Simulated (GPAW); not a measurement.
# Ni K-edge XANES of NiS2 (Pnnm)

What does one-electron theory with a core hole give for the Ni K edge of NiS2 (Pnnm)?

Program: GPAW 26.7.0. Level of theory: X-ray absorption from dipole matrix elements to empty bands, plane-wave PAW LDA. Results are calculated unless marked as measured.

### Step 1. The starting structure

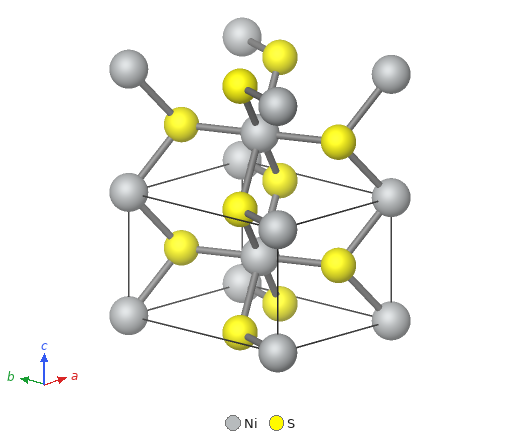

The cell as given, from a free direction (nickel light grey, sulfur yellow). 1×1×2 cells are drawn. Some periodic images of atoms are drawn too.

Coordinates:

```xyz
6
Lattice="4.6123 0.0000 0.0000 0.0000 5.7034 0.0000 0.0000 0.0000 3.5642" Properties=species:S:1:pos:R:3 pbc="T T T"
Ni    0.0000    0.0000    0.0000
Ni    2.3061    2.8517    1.7821
S     1.4782    5.0761    1.7821
S     0.8279    2.2244    0.0000
S     3.7844    3.4790    0.0000
S     3.1340    0.6273    1.7821
```

### Step 2. The field without a hole

The ground state comes first: it tells whether the system has a gap, which decides how the excited electron is treated.

Contents of scf.py:

```python
import numpy as np
from ase import Atoms
from ase.parallel import parprint, paropen
from gpaw import GPAW, PW, FermiDirac, Mixer, MixerDif, setup_paths
from gpaw.test import gen
setup_paths.insert(0, '.')
gen('Ni', name='nch1s', xcname='LDA', corehole=(1, 0, 0), write_xml=True)
from gpaw.mpi import world
world.barrier()

atoms = Atoms('Ni2S4',
    cell=[[4.61226221, 0, 0],
     [0, 5.70340001, 0],
     [0, 0, 3.56422082]],
    scaled_positions=[[0, 0, 0],
     [0.5, 0.5, 0.5],
     [0.32050009, 0.89002037, 0.5],
     [0.17949991, 0.39002037, 0],
     [0.82050009, 0.60997963, 0],
     [0.67949991, 0.10997963, 0.5]],
    magmoms=[2.0, -2.0, 0.0, 0.0, 0.0, 0.0],
    pbc=True)
atoms.calc = calc = GPAW(legacy_gpaw=True, mode=PW(430, force_complex_dtype=True), xc='LDA', setups={0: 'nch1s'},
    kpts={'size': (4, 3, 5), 'gamma': True}, occupations=FermiDirac(0.05),
    charge=0, mixer=MixerDif(0.05, 8, 50), maxiter=150,
    convergence={'density': 0.0001, 'eigenstates': 1e-6}, txt='scf.txt')
energy = atoms.get_potential_energy() + calc.get_reference_energy()
ef = calc.get_fermi_level()
out = dict(energy=energy, fermi=ef, forces=atoms.get_forces().tolist(), magmoms=atoms.get_magnetic_moments().tolist())
parprint(f'all-electron energy {energy:.4f} eV, Fermi level {ef:.4f} eV')
ev = np.array([[calc.get_eigenvalues(k, s) for k in range(len(calc.get_ibz_k_points()))] for s in range(calc.get_number_of_spins())])
out['homo'], out['lumo'], out['counts'] = ev[ev < ef].max(), ev[ev > ef].min(), sorted(set((ev < ef).sum((0, 2)).tolist()))
out['filled'] = (ev[:, 0] < ef).sum(1).tolist()
import json
with paropen('out.json', 'w') as f:
    json.dump(out, f)
```

The run is started by

```console
> OMP_NUM_THREADS=1 mpirun -n 4 gpaw python scf.py
```

Numbers of over 12 decimals in the logs are rounded to 6 here.

The log of the run:

```text
Input parameters:
  convergence: {density: 0.0001,
                eigenstates: 1e-06}
  kpts: {gamma: True,
         size: (4, 3, 5)}
  maxiter: 150
  mixer: {backend: pulay,
          beta: 0.05,
          method: difference,
          nmaxold: 8,
          weight: 50}
  mode: {ecut: 430.0,
         force_complex_dtype: True,
         name: pw}
  occupations: {fixmagmom: False,
                name: fermi-dirac,
                width: 0.05}
  setups: {0: nch1s}

Initialize ...

[... PAW data sets ...]

Reference energy: -125899.527513  # eV

Spin-polarized calculation.
Initial magnetic moment: 0.000000

[... convergence settings ...]
Symmetries present (total): 4
  [... symmetry matrices ...]

60 k-points: 4 x 3 x 5 Monkhorst-Pack grid + [1/8,0.000000,0.000000]
21 k-points in the irreducible part of the Brillouin zone
       k-points in crystal coordinates                weights
   0:     0.00000000    0.00000000    0.00000000          1/60
   1:     0.00000000    0.00000000    0.20000000          2/60
   2:     0.00000000    0.00000000    0.40000000          2/60
   3:     0.00000000    0.33333333    0.00000000          2/60
   4:     0.00000000    0.33333333    0.20000000          4/60
   5:     0.00000000    0.33333333    0.40000000          4/60
   6:     0.25000000   -0.33333333    0.00000000          2/60
   7:     0.25000000   -0.33333333    0.20000000          4/60
   8:     0.25000000   -0.33333333    0.40000000          4/60
   9:     0.25000000    0.00000000    0.00000000          2/60
          ...
  20:     0.50000000    0.33333333    0.40000000          4/60

Wave functions: Plane wave expansion
  Cutoff energy: 430.000 eV
  Number of coefficients (min, max): 1878, 1916
  Pulay-stress correction: 0.000000 eV/Ang^3 (de/decut=0.000000)
  Using FFTW library
  Wavefunction extrapolation:
    Improved wavefunction reuse through dual PAW basis

Occupation numbers: Fermi-Dirac:
  width: 0.0500  # eV

Eigensolver
   Davidson(niter=2)

Densities:
  Coarse grid: 24*28*18 grid
  Fine grid: 48*56*36 grid
  Total Charge: 0.000000

Density mixing:
  Method: difference
  Backend: pulay
  Linear mixing parameter: 0.05
  old densities: 8
  Width of damping distribution: 1.1
  Damping of long wavelength oscillations: 50

[... Hamiltonian set-up ...]
Number of atoms: 6
Number of atomic orbitals: 40
Number of bands in calculation: 38
Number of valence electrons: 56
Bands to converge: occupied

... initialized

Initializing position-dependent things.

Density initialized from atomic densities
Creating initial wave functions:
  38 bands from LCAO basis set

Positions:
   0 Ni     0.000000    0.000000    0.000000    ( 0.0000,  0.0000,  2.0000)
   1 Ni     2.306131    2.851700    1.782110    ( 0.0000,  0.0000, -2.0000)
   2 S      1.478230    5.076142    1.782110    ( 0.0000,  0.0000,  0.0000)
   3 S      0.827901    2.224442    0.000000    ( 0.0000,  0.0000,  0.0000)
   4 S      3.784362    3.478958    0.000000    ( 0.0000,  0.0000,  0.0000)
   5 S      3.134032    0.627258    1.782110    ( 0.0000,  0.0000,  0.0000)

Unit cell:
           periodic     x           y           z      points  spacing
  1. axis:    yes    4.612262    0.000000    0.000000    24     0.1922
  2. axis:    yes    0.000000    5.703400    0.000000    28     0.2037
  3. axis:    yes    0.000000    0.000000    3.564221    18     0.1980

  Lengths:   4.612262   5.703400   3.564221
  Angles:   90.000000  90.000000  90.000000

Effective grid spacing dv^(1/3) = 0.1979

iter:   1   -38.355015                   -0.0000
iter:   2   -38.232172   -0.48  -1.32    +0.0000
iter:   3   -37.635438   -0.77  -1.36    +0.0000
iter:   4   -37.533282   -1.91  -1.48    +0.0000
iter:   5   -37.435642   -2.36  -1.51    +0.0000
iter:   6   -37.380473   -2.91  -2.05    -0.0000
iter:   7   -37.391254   -3.89  -2.19    -0.0000
iter:   8   -37.358431   -2.68  -2.15    -0.0000
iter:   9   -37.357823   -4.31  -2.59    -0.0000
iter:  10   -37.363976c  -3.48  -2.62    -0.0000
iter:  11   -37.356784c  -3.70  -2.54    -0.0000
iter:  12   -37.356770c  -5.06  -3.53    -0.0000
iter:  13   -37.356658c  -5.84  -3.60    -0.0000
iter:  14   -37.356679c  -6.10c -3.94    -0.0000
iter:  15   -37.356667c  -6.82c -3.89    +0.0000
iter:  16   -37.356661c  -7.10c -4.02c   +0.0000

Converged after 16 iterations.

Dipole moment: (-0.000000, 0.000000, -0.000000) |e|*Ang

Total magnetic moment: (0.000000, 0.000000, 0.000000)
Local magnetic moments:
   0 Ni ( 0.000000,  0.000000,  0.000566)
   1 Ni ( 0.000000,  0.000000, -0.000566)
   2 S  ( 0.000000,  0.000000,  0.000008)
   3 S  ( 0.000000,  0.000000, -0.000008)
   4 S  ( 0.000000,  0.000000, -0.000008)
   5 S  ( 0.000000,  0.000000,  0.000008)

Energy contributions relative to reference atoms: (reference = -125899.527513)

Kinetic:        +20.858666
Potential:      -17.005173
External:        +0.000000
XC:             -41.539024
Entropy (-ST):   -0.035144
Local:           +0.346442
SIC:             +0.000000
--------------------------
Free energy:    -37.374233
Extrapolated:   -37.356661

Spin contamination: 0.000704 electrons
Showing only first 2 kpts
                      Up                     Down
 Kpt  Band  Eigenvalues  Occupancy  Eigenvalues  Occupancy
  0    26      6.91874    0.99986      6.91874    0.99986
  0    27      8.68397    0.00000      8.68397    0.00000
  0    28      8.93627    0.00000      8.93627    0.00000
  0    29      8.94335    0.00000      8.94335    0.00000

  1    26      7.00768    0.99919      7.00768    0.99919
  1    27      7.79142    0.00019      7.79142    0.00019
  1    28      7.98495    0.00000      7.98495    0.00000
  1    29      8.45251    0.00000      8.45251    0.00000

Fermi level: 7.36349

No gap
No difference between direct/indirect transitions

Forces in eV/Ang:
  0 Ni    0.00000    0.00000    0.00000
  1 Ni    0.00000    0.00000    0.00000
  2 S    -0.36297   -0.10916    0.00000
  3 S     0.36297   -0.10917    0.00000
  4 S    -0.36297    0.10917    0.00000
  5 S     0.36297    0.10916    0.00000
Scalar-relativistic atomic LDA calculation for Ni (Nickel, Z=28)
Core hole in 1s state (1s occupation: 2.0)
600 radial gridpoints.
|------------------------------------------------|
|------------------------------------------------|
[... the atom generator's iteration count ...]

Energy contributions:
-------------------------
Kinetic:    +1537.751258
XC:           -60.699976
Potential:  -2994.820198
-------------------------
Total:      -1517.768916

state      eigenvalue         ekin         rmax
-----------------------------------------------
1s^2.0 :  -301.035028   388.934024        0.035
2s^2.0 :   -35.997604    72.392377        0.205
2p^6.0 :   -31.023259    70.728959        0.165
3s^2.0 :    -4.059448    15.962886        0.640
3p^6.0 :    -2.618967    14.035345        0.646
3d^8.0 :    -0.335915     8.991402        0.627
4s^2.0 :    -0.215280     1.327822        2.220
4p^0.0 :    -0.049170     0.563687        3.144
-----------------------------------------------
(units: Bohr and Hartree)

Generating PAW setup
Kinetic energy of the core from tauc = 1391.507298
Cutoffs:
rc(s)=2.200
rc(p)=2.280
rc(d)=2.150
rc(vbar)=2.220
rc(comp)=2.180
rc(nct)=2.280

Kinetic energy of the core states: 1378.952329
Charge: 0.0
Core electrons: 12.0
Valence electrons: 16.0
Pseudo-core charge: 0.043714
Shape function alpha=2.104
Pseudo-electron charge 4.284307
state    eigenvalue         norm
--------------------------------
4s(2) :    -0.215280     1.060160
*s    :     0.784720
3p(6) :    -2.618967     0.052480
4p(0) :    -0.049170     1.003908
3d(8) :    -0.335915     0.225674
*d    :     0.664085
--------------------------------

Diagonalizing with gridspacing h=0.050

state   all-electron     PAW
-------------------------------
4s:      -0.215280    -0.215531
3p:      -2.618967    -2.619713
3d:      -0.335915    -0.336667
*f:                    0.071842
-------------------------------
all-electron energy -125936.8842 eV, Fermi level 7.3635 eV
```

Run time: 16 s. Hardware: 4 MPI ranks of Intel Xeon 6975P-C (Granite Rapids), shared host; peak memory 0.26 GiB.

The mesh shows no gap, so the system is treated as a metal and the core electron is put at the Fermi level (neutral cell).

### Step 3. Spectrum without a core hole, Ni atom 1

Without a hole the spectrum is the empty density of states of the right symmetry on the absorber, weighted by matrix elements. It needs only the small cell and serves as the baseline. The data set with a hole of occupation 0 only carries the core orbital.

The absorber has 2 S at 2.37 Å and 4 S at 2.40 Å (octahedral, site symmetry 2/m).

Contents of xas.py:

```python
import numpy as np
from ase import Atoms
from ase.parallel import parprint, paropen
from gpaw import GPAW, PW, FermiDirac, Mixer, MixerDif, setup_paths
from gpaw.test import gen
setup_paths.insert(0, '.')
gen('Ni', name='nch1s', xcname='LDA', corehole=(1, 0, 0), write_xml=True)
from gpaw.mpi import world
world.barrier()

atoms = Atoms('Ni2S4',
    cell=[[4.61226221, 0, 0],
     [0, 5.70340001, 0],
     [0, 0, 3.56422082]],
    scaled_positions=[[0, 0, 0],
     [0.5, 0.5, 0.5],
     [0.32050009, 0.89002037, 0.5],
     [0.17949991, 0.39002037, 0],
     [0.82050009, 0.60997963, 0],
     [0.67949991, 0.10997963, 0.5]],
    magmoms=[2.0, -2.0, 0.0, 0.0, 0.0, 0.0],
    pbc=True)
atoms.calc = calc = GPAW(legacy_gpaw=True, mode=PW(430, force_complex_dtype=True), xc='LDA', setups={0: 'nch1s'},
    kpts={'size': (5, 4, 7), 'gamma': True}, occupations=FermiDirac(0.1),
    charge=0, mixer=MixerDif(0.05, 8, 50), maxiter=150,
    convergence={'density': 0.0001, 'eigenstates': 1e-6}, txt='scf.txt')
energy = atoms.get_potential_energy() + calc.get_reference_energy()
ef = calc.get_fermi_level()
out = dict(energy=energy, fermi=ef, forces=atoms.get_forces().tolist(), magmoms=atoms.get_magnetic_moments().tolist())
parprint(f'all-electron energy {energy:.4f} eV, Fermi level {ef:.4f} eV')
ev = np.array([[calc.get_eigenvalues(k, s) for k in range(len(calc.get_ibz_k_points()))] for s in range(calc.get_number_of_spins())])
out['homo'], out['lumo'], out['counts'] = ev[ev < ef].max(), ev[ev > ef].min(), sorted(set((ev < ef).sum((0, 2)).tolist()))
out['filled'] = (ev[:, 0] < ef).sum(1).tolist()

from ase.units import Ha
from gpaw.xas import dipole_matrix_elements
nb = int(calc.get_number_of_electrons() / 2) + 69
top, nb = nb, nb + 8 + nb // 12
nscf = calc.fixed_density(kpts={'size': (4, 3, 5), 'gamma': True}, nbands=nb,
    convergence={'bands': top, 'eigenstates': 5e-3}, maxiter=60, txt='nscf.txt')
cell = atoms.cell.array
ops = [cell.T @ U.T @ np.linalg.inv(cell.T) for U in nscf.wfs.kd.symmetry.op_scc]
E = np.arange(-25, 34, 0.1)
fwhm = np.interp(E, [4, 25], [1.44, 3.5])
Y, X, zero, highest = 0, 0, 1e9, 1e9
for spin in range(nscf.get_number_of_spins()):
    wfs = nscf.wfs
    mine = wfs.bd.get_slice()  # this rank's bands
    A = dipole_matrix_elements(wfs.setups[0])
    eps = np.zeros((wfs.kd.nibzkpts, nb))
    d = np.zeros((3, A.shape[1], wfs.kd.nibzkpts, nb), complex)
    for kpt in wfs.kpt_u:
        if kpt.s == spin and 0 in kpt.P_ani:
            eps[kpt.k, mine] = kpt.eps_n * Ha
            d[:, :, kpt.k, mine] = (kpt.weight * wfs.nspins / 2) ** 0.5 * np.inner(A, kpt.P_ani[0])
    world.sum(eps)
    world.sum(d)
    T = np.einsum('amkn,bmkn->abkn', d, d.conj()).real
    T = sum(np.einsum('ai,ijkn,bj->abkn', R, T, R) for R in ops) / len(ops)
    empty = eps > ef
    zero, highest = min(zero, eps[empty].min()), min(highest, eps[:, top - 1].min())
    lines = [(eps, T, empty)] if spin == 0 else lines + [(eps, T, empty)]
for eps, T, empty in lines:
    f = np.einsum('aakn->akn', T).reshape(3, -1)
    x = eps.ravel() - zero
    w = np.interp(x, E, fwhm) / 2.35482
    g = np.exp(-0.5 * ((E[:, None] - x) / w) ** 2) / (w * (2 * np.pi) ** 0.5)
    Y = Y + (f * empty.ravel()) @ g.T
    X = X + (f * ~empty.ravel()) @ g.T
out.update(E=E.round(2).tolist(), xas=Y.tolist(), xes=X.tolist(), zero=zero, valid=highest - zero, nk=len(eps), nb=nb)
for i in range(0, len(E), 10):
    parprint(f'{E[i]:7.2f}', *(f'{v:10.3e}' for v in Y[:, i]))
import json
with paropen('out.json', 'w') as f:
    json.dump(out, f)
```

The run is started by

```console
> OMP_NUM_THREADS=1 mpirun -n 4 gpaw python xas.py
```

The log of the run:

```text
Input parameters:
  convergence: {density: 0.0001,
                eigenstates: 1e-06}
  kpts: {gamma: True,
         size: (5, 4, 7)}
  maxiter: 150
  mixer: {backend: pulay,
          beta: 0.05,
          method: difference,
          nmaxold: 8,
          weight: 50}
  mode: {ecut: 430.0,
         force_complex_dtype: True,
         name: pw}
  occupations: {fixmagmom: False,
                name: fermi-dirac,
[...]
4s:      -0.215280    -0.215531
3p:      -2.618967    -2.619713
3d:      -0.335915    -0.336667
*f:                    0.071842
-------------------------------
all-electron energy -125936.8859 eV, Fermi level 7.3490 eV
 -25.00 4.487e-254 4.237e-254 5.027e-254
 -24.00 2.579e-244 2.511e-244 2.863e-244
 -23.00 9.479e-235 9.491e-235 1.039e-234
 -22.00 2.231e-225 2.290e-225 2.401e-225
[...]
32.00  3.743e-07  4.110e-07  3.235e-07
  33.00  3.727e-07  3.888e-07  3.339e-07
[key lines of the parts left out:]
Converged after 14 iterations.
Dipole moment: (-0.000000, -0.000000, -0.000000) |e|*Ang
Free energy:    -37.434513
Fermi level: 7.34903
```

The job ended after 40 s (4 MPI ranks; peak memory 0.38 GiB).

The Ni K spectrum, Ni atom 1, no core hole (energy from the lowest empty level; intensity scaled to a mean of 1 over the first 20 eV; polarised curves are means over the symmetry-equivalent atoms):

```
E (eV)  isotropic  ε ∥ x  ε ∥ y  ε ∥ z
  -2.0       0.00   0.00   0.00   0.00
  -0.5       0.05   0.05   0.05   0.06
   1.0       0.14   0.13   0.13   0.15
   2.5       0.11   0.15   0.07   0.10
   4.0       0.17   0.22   0.14   0.15
   5.5       0.86   0.85   0.99   0.73
   7.0       1.78   1.72   1.37   2.24
   8.5       1.38   1.40   1.48   1.25
  10.0       1.24   1.44   1.44   0.85
  11.5       1.14   1.25   1.20   0.95
  13.0       1.13   1.08   1.05   1.25
  14.5       1.15   0.97   1.06   1.43
  16.0       1.25   1.17   1.31   1.27
  17.5       1.35   1.43   1.38   1.24
  19.0       1.38   1.39   1.31   1.44
  20.5       1.38   1.29   1.32   1.54
  22.0       1.27   1.28   1.25   1.28
  23.5       1.30   1.37   1.34   1.18
  25.0       1.22   1.31   1.27   1.10
  26.5       1.11   1.08   1.12   1.13
  28.0       1.12   0.96   1.12   1.27
  29.5       1.12   0.99   1.15   1.22
  31.0       1.08   1.05   1.17   1.01
```

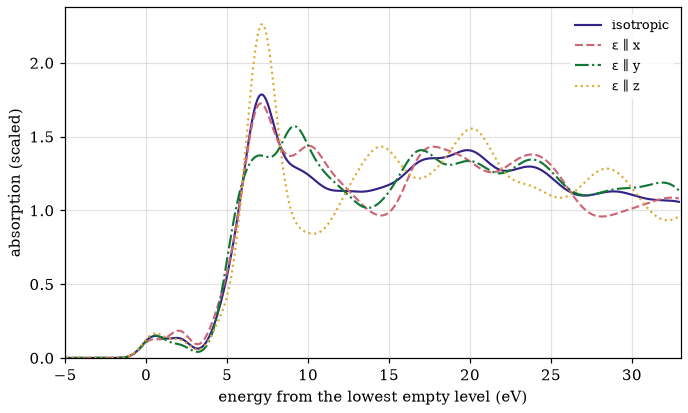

The Ni K edge, Ni atom 1, no core hole: main maxima at 7.1, 19.8 and 23.6 eV.

Main maxima below 30 eV (height): 0.6 eV (0.15), 7.1 eV (1.79), 19.8 eV (1.41), 23.6 eV (1.30) and 28.9 eV (1.13). A K edge sees empty p states. The first eV above the zero hold little dipole weight, as the lowest empty bands are of d character; the main edge, of 4p character, rises through 0.6 near 5 eV above the zero.

The same matrix elements for filled bands give the Ni K emission of Ni atom 1 (ground-state approximation; energy from the lowest empty level, largest value 1):

```
E (eV)  emission
 -24.0      0.00
 -22.5      0.00
 -21.0      0.00
 -19.5      0.00
 -18.0      0.00
 -16.5      0.07
 -15.0      0.06
 -13.5      0.03
 -12.0      0.27
 -10.5      0.01
  -9.0      0.01
  -7.5      0.27
  -6.0      0.47
  -4.5      0.72
  -3.0      0.95
  -1.5      0.45
   0.0      0.11
   1.5      0.00
   3.0      0.00
```

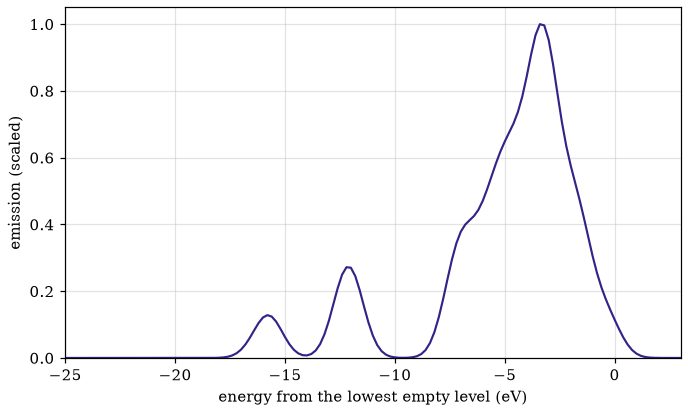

X-ray emission from the filled bands.

Emission maxima: -15.8 eV (0.13), -12.2 eV (0.27) and -3.4 eV (1.00).

### Step 4. Supercell without a hole, the energy reference

The photon energy needs a difference of total energies, so the cell and mesh of the coming hole run are first run without a hole.

scf.py: that of step 2 with these lines changed.

```diff
@@ -10,16 +10,22 @@
 
-atoms = Atoms('Ni2S4',
-    cell=[[4.61226221, 0, 0],
-     [0, 5.70340001, 0],
-     [0, 0, 3.56422082]],
+atoms = Atoms('Ni4S8',
+    cell=[[-4.61226221, 0, -3.56422082],
+     [4.61226221, 0, -3.56422082],
+     [0, -5.70340001, -3.56422082]],
     scaled_positions=[[0, 0, 0],
-     [0.5, 0.5, 0.5],
-     [0.32050009, 0.89002037, 0.5],
-     [0.17949991, 0.39002037, 0],
-     [0.82050009, 0.60997963, 0],
-     [0.67949991, 0.10997963, 0.5]],
-    magmoms=[2.0, -2.0, 0.0, 0.0, 0.0, 0.0],
+     [0.5, 0.5, 0],
+     [0.75, 0.25, 0.5],
+     [0.25, 0.75, 0.5],
+     [0.03476014, 0.35526023, 0.10997963],
+     [0.53476014, 0.85526023, 0.10997963],
+     [0.10526023, 0.28476014, 0.60997963],
+     [0.60526023, 0.78476014, 0.60997963],
+     [0.89473977, 0.71523986, 0.39002037],
+     [0.39473977, 0.21523986, 0.39002037],
+     [0.46523986, 0.14473977, 0.89002037],
+     [0.96523986, 0.64473977, 0.89002037]],
+    magmoms=[2.0, 2.0, -2.0, -2.0, 0.0, 0.0, 0.0, 0.0, 0.0, 0.0, 0.0, 0.0],
     pbc=True)
 atoms.calc = calc = GPAW(legacy_gpaw=True, mode=PW(430, force_complex_dtype=True), xc='LDA', setups={0: 'nch1s'},
-    kpts={'size': (4, 3, 5), 'gamma': True}, occupations=FermiDirac(0.05),
+    kpts={'size': (3, 3, 3), 'gamma': True}, occupations=FermiDirac(0.1),
     charge=0, mixer=MixerDif(0.05, 8, 50), maxiter=150,
```

The run is started by

```console
> OMP_NUM_THREADS=1 mpirun -n 4 gpaw python scf.py
```

The log of the run:

```text
Input parameters:
  convergence: {density: 0.0001,
                eigenstates: 1e-06}
  kpts: {gamma: True,
         size: (3, 3, 3)}
  maxiter: 150
  mixer: {backend: pulay,
          beta: 0.05,
          method: difference,
          nmaxold: 8,
          weight: 50}
  mode: {ecut: 430.0,
         force_complex_dtype: True,
         name: pw}
  occupations: {fixmagmom: False,
                name: fermi-dirac,
[...]
<dir> UserWarning: Initial realspace grid (28,28,35) inconsistent with symmetries.
  warnings.warn(
<dir> UserWarning: Using symmetrized grid: (35,35,35).

  warnings.warn('Using symmetrized grid: ({},{},{}).\n'.format(*N_c))
<dir> UserWarning: Initial realspace grid (28,28,35) inconsistent with symmetries.
  warnings.warn(
<dir> UserWarning: Using symmetrized grid: (35,35,35).

  warnings.warn('Using symmetrized grid: ({},{},{}).\n'.format(*N_c))
all-electron energy -251873.6969 eV, Fermi level 7.3900 eV
[key lines of the parts left out:]
Converged after 24 iterations.
Dipole moment: (-0.000000, -0.000000, -0.000000) |e|*Ang
Free energy:    -74.799874
Fermi level: 7.39001
```

It took 57 s on 4 MPI ranks; peak memory 0.34 GiB; 3.8 min of CPU time.

Reference energy: -251873.697 eV with the cores included.

[end of part 1 of 2]

[Banner, clock and machine lines of the logs are left out without a mark of their own.]

[Logs are printed without paths, hosts, clocks, repeated set-up lines and the standing remarks that a program may print on its own settings, such as how far it seeks lower states.]

[Hosts, paths, dates, database ids (printed as entryN), source tags and the programs' standing remarks are cut or masked in the printed files.]

[Lists of maxima count a maximum above −3 eV only where it reaches 4 % of the highest in the window and stands out from its surroundings by 2 % of it (1.5 % where it reaches 55 %); shoulders and weaker maxima are passed over, and of the rest the first, up to two pre-edge ones and the few strongest are named.]
